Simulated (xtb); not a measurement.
TiCl3F: frequency calculation

- system: TiCl3F, SMILES [F][Ti]([Cl])([Cl])[Cl]
- method: GFN2-xTB (xtb 6.7.1 later snapshot)

The geometry was optimised with GFN2-xTB.

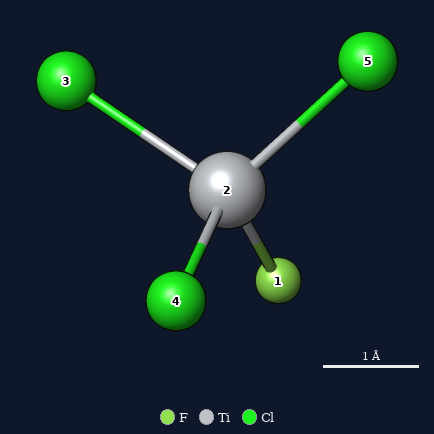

**Figure 1.** The input geometry (ball-and-stick view, seen at a tilt; atoms are numbered from 1 in the order of the input). Sticks mark near contacts. Bond lengths as drawn: Cl–Ti 2.11 Å and F–Ti 1.69 Å.

The input (input.xyz)
```
5

F     -1.00704     0.04696     1.51209
Ti    -0.06628    -0.01007     0.10578
Cl     1.50100    -1.41524     0.25641
Cl    -1.20406    -0.54776    -1.58831
Cl     0.82628     1.85251    -0.32747
```

Machine: 1 thread of Arm Neoverse V1, 24 GiB of memory available, shared host.

Run as:
```bash
xtb --ptb --hess --raman -- input.xyz > xtb.out
```

What the program printed
```
* xtb version 6.7.1
   ID    Z sym.   atoms
    1    9 F      1
    2   22 Ti     2
    3   17 Cl     3-5

           -------------------------------------------------
          |                Calculation Setup                |
           -------------------------------------------------

          program call               : xtb --ptb --hess --raman -- input.xyz
          coordinate file            : input.xyz
          omp threads                :                     1

           -------------------------------------------------
          |                 G F N 2 - x T B                 |
           -------------------------------------------------

      * Hamiltonian:
        H0-scaling (s, p, d)           1.850000    2.230000    2.230000
        zeta-weighting                 0.500000
      * Dispersion:
        s8                             2.700000
        a1                             0.520000
        a2                             5.000000
        s9                             5.000000
      * Repulsion:
        kExp                           1.500000    1.000000
        rExp                           1.000000
      * Coulomb:
        alpha                          2.000000
        third order                    shell-resolved
        anisotropic                    true
        a3                             3.000000
        a5                             4.000000
        cn-shift                       1.200000
        cn-exp                         4.000000
        max-rad                        5.000000

          ...................................................
          :                      SETUP                      :
          :.................................................:
          :  # basis functions                  44          :
          :  # atomic orbitals                  40          :
          :  # shells                           14          :
          :  # electrons                        32          :
          :  max. iterations                   250          :
          :  Hamiltonian                  GFN2-xTB          :
          :  restarted?                      false          :
          :  GBSA solvation                  false          :
          :  PC potential                    false          :
          :  electronic temp.          300.0000000     K    :
          :  accuracy                    1.0000000          :
          :  -> integral cutoff          0.2500000E+02      :
          :  -> integral neglect         0.1000000E-07      :
          :  -> SCF convergence          0.1000000E-05 Eh   :
          :  -> wf. convergence          0.1000000E-03 e    :
          :  Broyden damping             0.4000000          :
          :  net charge                          0          :
          :  unpaired electrons                  0          :
          ...................................................

 iter      E             dE          RMSdq      gap      omega  full diag
   1    -20.2975092 -0.202975E+02  0.420E+00    3.02       0.0  T
   2    -20.3143172 -0.168080E-01  0.342E+00    3.31       1.0  T
   3    -20.3150886 -0.771344E-03  0.222E+00    3.17       1.0  T
   4    -20.3150461  0.425131E-04  0.527E-01    3.20       1.0  T
   5    -20.3151969 -0.150854E-03  0.117E-01    3.14       1.0  T
   6    -20.3152001 -0.319651E-05  0.105E-01    3.15       1.0  T
   7    -20.3152035 -0.337057E-05  0.296E-02    3.15       1.5  T
   8    -20.3152024  0.110883E-05  0.844E-02    3.14       1.0  T
   9    -20.3152042 -0.184955E-05  0.106E-02    3.15       4.2  T
  10    -20.3152042 -0.355560E-07  0.132E-03    3.15      33.9  T
  11    -20.3152043 -0.122861E-08  0.667E-04    3.15      67.1  T
  12    -20.3152043 -0.194088E-09  0.207E-04    3.15     216.4  T

   *** convergence criteria satisfied after 12 iterations ***

         #    Occupation            Energy/Eh            Energy/eV
      -------------------------------------------------------------
         1        2.0000           -1.1124434             -30.2711
       ...           ...                  ...                  ...
        10        2.0000           -0.4820206             -13.1164
        11        2.0000           -0.4820203             -13.1164
        12        2.0000           -0.4723530             -12.8534
        13        2.0000           -0.4723524             -12.8534
        14        2.0000           -0.4678960             -12.7321
        15        2.0000           -0.4678945             -12.7321
        16        2.0000           -0.4626057             -12.5881 (HOMO)
        17                         -0.3470009              -9.4424 (LUMO)
        18                         -0.3470001              -9.4424
        19                         -0.3117042              -8.4819
        20                         -0.3117005              -8.4818
        21                         -0.2936068              -7.9894
       ...                                ...                  ...
        40                          0.7289175              19.8349
      -------------------------------------------------------------
                  HL-Gap            0.1156048 Eh            3.1458 eV
             Fermi-level           -0.4048033 Eh          -11.0153 eV

 SCC (total)                   0 d,  0 h,  0 min,  0.007 sec
 SCC setup                      ...        0 min,  0.000 sec (  0.927%)
 Dispersion                     ...        0 min,  0.000 sec (  0.982%)
 classical contributions        ...        0 min,  0.000 sec (  0.083%)
 integral evaluation            ...        0 min,  0.001 sec ( 15.451%)
 iterations                     ...        0 min,  0.004 sec ( 58.390%)
 molecular gradient             ...        0 min,  0.002 sec ( 23.038%)
 printout                       ...        0 min,  0.000 sec (  0.955%)

         :::::::::::::::::::::::::::::::::::::::::::::::::::::
         ::                     SUMMARY                     ::
         :::::::::::::::::::::::::::::::::::::::::::::::::::::
         :: total energy             -20.269785178464 Eh    ::
         :: gradient norm              0.000016491509 Eh/a0 ::
         :: HOMO-LUMO gap              3.145767152337 eV    ::
         ::.................................................::
         :: SCC energy               -20.315201972091 Eh    ::
         :: -> isotropic ES            0.060493133273 Eh    ::
         :: -> anisotropic ES         -0.000590995643 Eh    ::
         :: -> anisotropic XC         -0.000296932694 Eh    ::
         :: -> dispersion             -0.004622431839 Eh    ::
         :: repulsion energy           0.045416793626 Eh    ::
         :: add. restraining           0.000000000000 Eh    ::
         :: total charge              -0.000000000000 e     ::
         :::::::::::::::::::::::::::::::::::::::::::::::::::::

           -------------------------------------------------
          |                Numerical Hessian                |
           -------------------------------------------------
step length          :   0.00500
SCC accuracy         :   0.30000
Hessian scale factor :   1.00000
frozen atoms in %    :   0.00000    0
RMS gradient         :   0.00002
estimated CPU  time      0.00 min
Hessian matrix computed using GFN2-xTB.

           -------------------------------------------------
          |                      P T B                      |
           -------------------------------------------------

                              @@@ @

Calculating vibrational intensities using PTB ...
estimated CPU  time      0.01 min
... done.

writing file <hessian>, containing the non-mass-weighted Hessian matrix in atomic units (Eₕ/Bohr²).

 projected vibrational frequencies (cm⁻¹)
eigval :       -0.00     0.00     0.00     0.00     0.00     0.00
eigval :      122.92   122.92   131.31   140.96   140.97   359.50
eigval :      446.30   446.34   627.15
           -------------------------------------------------
          |                Property Printout                |
           -------------------------------------------------

    * Orbital Energies and Occupations

         #    Occupation            Energy/Eh            Energy/eV
      -------------------------------------------------------------
         1        2.0000           -1.1124435             -30.2711
       ...           ...                  ...                  ...
         4        2.0000           -0.8820142             -24.0008
         5        2.0000           -0.5714512             -15.5500
         6        2.0000           -0.5432715             -14.7832
         7        2.0000           -0.5432710             -14.7832
         8        2.0000           -0.5236483             -14.2492
         9        2.0000           -0.4890920             -13.3089
        10        2.0000           -0.4820205             -13.1164
        11        2.0000           -0.4820202             -13.1164
        12        2.0000           -0.4723528             -12.8534
        13        2.0000           -0.4723522             -12.8534
        14        2.0000           -0.4678960             -12.7321
        15        2.0000           -0.4678945             -12.7321
        16        2.0000           -0.4626057             -12.5881 (HOMO)
        17                         -0.3470000              -9.4424 (LUMO)
        18                         -0.3469991              -9.4423
        19                         -0.3117034              -8.4819
        20                         -0.3116996              -8.4818
        21                         -0.2936060              -7.9894
        22                         -0.0148177              -0.4032
        23                         -0.0044978              -0.1224
        24                         -0.0044977              -0.1224
        25                         -0.0041551              -0.1131
        26                         -0.0033652              -0.0916
        27                         -0.0033649              -0.0916
       ...                                ...                  ...
        40                          0.7289178              19.8349
      -------------------------------------------------------------
                  HL-Gap            0.1156057 Eh            3.1458 eV
             Fermi-level           -0.4048028 Eh          -11.0152 eV

     #   Z          covCN         q      C6AA      α(0)
Refinement of some symmetry elements was terminated before convergence was reached.
Some symmetry elements may remain unidentified.
Molecule has the following symmetry elements: (C3) 3*(sigma)
It seems to be the C3v point group
     1   9          0.664    -0.361    13.066     4.267
     2  22          2.946     1.034   102.818    24.761
     3  17          0.763    -0.224   106.049    15.753
     4  17          0.763    -0.224   106.048    15.753
     5  17          0.763    -0.224   106.049    15.753

 Mol. C6AA /au·bohr⁶  :       1900.768676
 Mol. C8AA /au·bohr⁸  :      99803.719097
 Mol. α(0) /au        :         76.285554

Wiberg/Mayer (AO) data.
largest (>0.10) Wiberg bond orders for each atom

 ---------------------------------------------------------------------------
     #   Z sym  total        # sym  WBO       # sym  WBO       # sym  WBO
 ---------------------------------------------------------------------------
     1   9      1.116 --     2      1.002
     2  22      4.678 --     4      1.225     3      1.225     5      1.225
                             1      1.002
     3  17      1.359 --     2      1.225
     4  17      1.359 --     2      1.225
     5  17      1.359 --     2      1.225
 ---------------------------------------------------------------------------

Topologies differ in total number of bonds
Writing topology from bond orders to xtbtopo.mol

molecular dipole:
                 x           y           z       tot (Debye)
 q only:        0.082      -0.005      -0.123
   full:       -0.044       0.003       0.066       0.200
molecular quadrupole (traceless):
                xx          xy          yy          xz          yz          zz
 q only:        0.027       0.016       0.342       0.475      -0.024      -0.369
  q+dip:        0.014       0.013       0.200       0.280      -0.020      -0.215
   full:        0.008       0.008       0.112       0.158      -0.012      -0.120

           -------------------------------------------------
          |               Frequency Printout                |
           -------------------------------------------------
 projected vibrational frequencies (cm⁻¹)
eigval :       -0.00     0.00     0.00     0.00     0.00     0.00
eigval :      122.92   122.92   131.31   140.96   140.97   359.50
eigval :      446.30   446.34   627.15
 reduced masses (amu)
    1:     29.98    2:     35.48    3:     35.03    4:     30.00    5:     33.62    6:     33.58
    7:     35.32    8:     35.32    9:     34.71   10:     23.63   11:     23.63   12:     33.23
   13:     40.70   14:     40.69   15:     23.71
 IR intensities (km·mol⁻¹)
    1:      0.02    2:      0.01    3:      0.00    4:      0.02    5:      0.01    6:      0.00
    7:      0.20    8:      0.20    9:      1.87   10:      5.38   11:      5.39   12:     14.79
   13:    219.58   14:    219.62   15:    168.62
 Raman intensities (Ä⁴*amu⁻¹)
    1:      0.20    2:      0.08    3:      0.00    4:      0.22    5:      0.07    6:      0.02
    7:      4.34    8:      4.34    9:      2.13   10:      0.74   11:      0.74   12:      6.39
   13:      0.23   14:      0.23   15:      2.22
 output can be read by thermo (or use thermo option).
 writing <g98.out> molden fake output.
 recommended (thermochemical) frequency scaling factor: 1.0
           -------------------------------------------------
          |             Thermodynamic Functions             |
           -------------------------------------------------

c3v symmetry found (for desy threshold:  0.10E+00) used in thermo

          ...................................................
          :                      SETUP                      :
          :.................................................:
          :  # frequencies                           9      :
          :  # imaginary freq.                       0      :
          :  linear?                             false      :
          :  only rotor calc.                    false      :
          :  symmetry                              c3v      :
          :  rotational number                       3      :
          :  scaling factor                  1.0000000      :
          :  rotor cutoff                   50.0000000 cm⁻¹ :
          :  imag. cutoff                  -20.0000000 cm⁻¹ :
          :.................................................:

    mode    ω/cm⁻¹     T·S(HO)/kcal·mol⁻¹    T·S(FR)/kcal·mol⁻¹   T·S(vib)
   ------------------------------------------------------------------------
       1    122.92    -0.91054 ( 97.34%)    -0.78996 (  2.66%)    -0.90733
       2    122.92    -0.91053 ( 97.34%)    -0.78996 (  2.66%)    -0.90732
       3    131.31    -0.87262 ( 97.94%)    -0.77041 (  2.06%)    -0.87051
       4    140.96    -0.83207 ( 98.44%)    -0.74940 (  1.56%)    -0.83078
       5    140.97    -0.83205 ( 98.44%)    -0.74939 (  1.56%)    -0.83076
   ------------------------------------------------------------------------

   temp. (K)  partition function   enthalpy   heat capacity  entropy
                                   cal/mol     cal/K/mol   cal/K/mol   J/K/mol
 298.15  VIB   71.4                 2766.415     14.777     17.723
         ROT  0.159E+06              888.727      2.981     26.777
         INT  0.113E+08             3655.142     17.758     44.500
         TR   0.698E+26             1481.212      4.968     41.356
         TOT                        5136.3548    22.7259    85.8555   359.2196

       T/K    H(0)-H(T)+PV         H(T)/Eh          T*S/Eh         G(T)/Eh
   ------------------------------------------------------------------------
    298.15    0.818530E-02    0.139681E-01    0.407927E-01   -0.268246E-01
   ------------------------------------------------------------------------

         :::::::::::::::::::::::::::::::::::::::::::::::::::::
         ::                  THERMODYNAMIC                  ::
         :::::::::::::::::::::::::::::::::::::::::::::::::::::
         :: total free energy         -20.296609775245 Eh   ::
         ::.................................................::
         :: total energy              -20.269785178487 Eh   ::
         :: zero point energy           0.005782836066 Eh   ::
         :: G(RRHO) w/o ZPVE           -0.032607432825 Eh   ::
         :: G(RRHO) contrib.           -0.026824596759 Eh   ::
         :::::::::::::::::::::::::::::::::::::::::::::::::::::

           -------------------------------------------------
          | TOTAL ENERGY              -20.269785178487 Eh   |
          | TOTAL ENTHALPY            -20.255817039975 Eh   |
          | TOTAL FREE ENERGY         -20.296609775245 Eh   |
          | GRADIENT NORM               0.000016520235 Eh/α |
          | HOMO-LUMO GAP               3.145790847034 eV   |
           -------------------------------------------------

------------------------------------------------------------------------
------------------------------------------------------------------------
 total:
 *  cpu-time:     0 d,  0 h,  0 min,  0.832 sec
 * ratio c/w:     1.000 speedup
 SCF:
 *  cpu-time:     0 d,  0 h,  0 min,  0.007 sec
 * ratio c/w:     1.000 speedup
 analytical hessian:
 *  cpu-time:     0 d,  0 h,  0 min,  0.816 sec
 * ratio c/w:     1.000 speedup
```

File vibspectrum
```
$vibrational spectrum
#  mode     symmetry     wave number   IR intensity   Raman activity   Raman scatt. cross-section   selection rules
#                           (cm⁻¹)      (km*mol⁻¹)      (Å⁴*amu⁻¹)             (Å²*sr⁻¹)              IR     RAMAN
     1                      -0.00         0.00000         0.00000             0.00000E+00              -       -
     2                       0.00         0.00000         0.00000             0.00000E+00              -       -
     3                       0.00         0.00000         0.00000             0.00000E+00              -       -
     4                       0.00         0.00000         0.00000             0.00000E+00              -       -
     5                       0.00         0.00000         0.00000             0.00000E+00              -       -
     6                       0.00         0.00000         0.00000             0.00000E+00              -       -
     7        a            122.92         0.19689         4.33580             0.64026E-13             YES     YES
     8        a            122.92         0.19944         4.34107             0.64101E-13             YES     YES
     9        a            131.31         1.86509         2.13023             0.28022E-13             YES     YES
    10        a            140.96         5.38364         0.73759             0.85787E-14             YES     YES
    11        a            140.97         5.39020         0.73714             0.85728E-14             YES     YES
    12        a            359.50        14.78819         6.38810             0.16679E-13             YES     YES
    13        a            446.30       219.58097         0.23230             0.44696E-15             YES     YES
    14        a            446.34       219.61778         0.23246             0.44722E-15             YES     YES
    15        a            627.15       168.61672         2.22249             0.27209E-14             YES     YES
$end
```

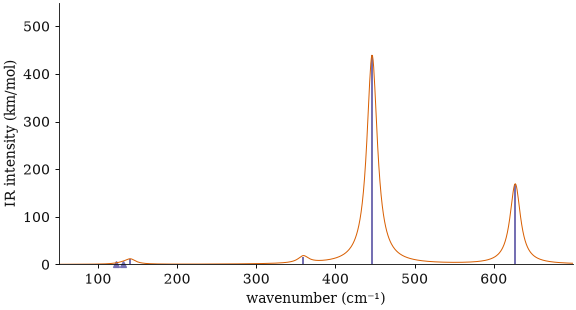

**Figure 2.** Harmonic infrared spectrum, unscaled: sticks (degenerate modes added up, dark ones marked on the axis) with a Lorentzian envelope of 16 cm⁻¹ full width, scaled to the tallest stick. 9 modes from 123 to 627 cm⁻¹, none imaginary. The strongest line is at 446 cm⁻¹ (439 km/mol). All modes, in cm⁻¹ (km/mol): 123 (0.2), 123 (0.2), 131 (1.9), 141 (5.4), 141 (5.4), 360 (14.8), 446 (220), 446 (220), 627 (169).

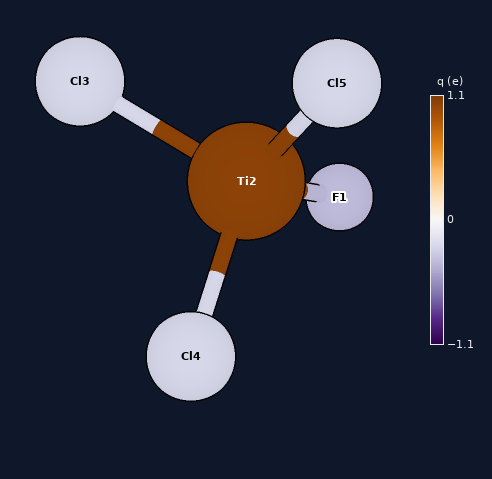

**Figure 3.** Mulliken charges, as the colour of each atom (ball-and-stick view, seen at a tilt; atoms are numbered from 1 in the order of the input). By element: F −0.36, Ti +1.03 and Cl −0.22 e.

Key numbers

- outcome: converged
- electrons treated: 32
- total energy: −20.269785 hartree
- dispersion energy: −0.004622 hartree
- basis functions: 44
- HOMO: −12.59 eV
- LUMO: −9.44 eV
- zero-point energy: 0.005783 hartree
- dipole moment: 0.20 D
- wavenumbers, lowest and highest: 123 and 627 cm⁻¹
- wall time: 0.84 s
- peak memory: 0.076 GiB
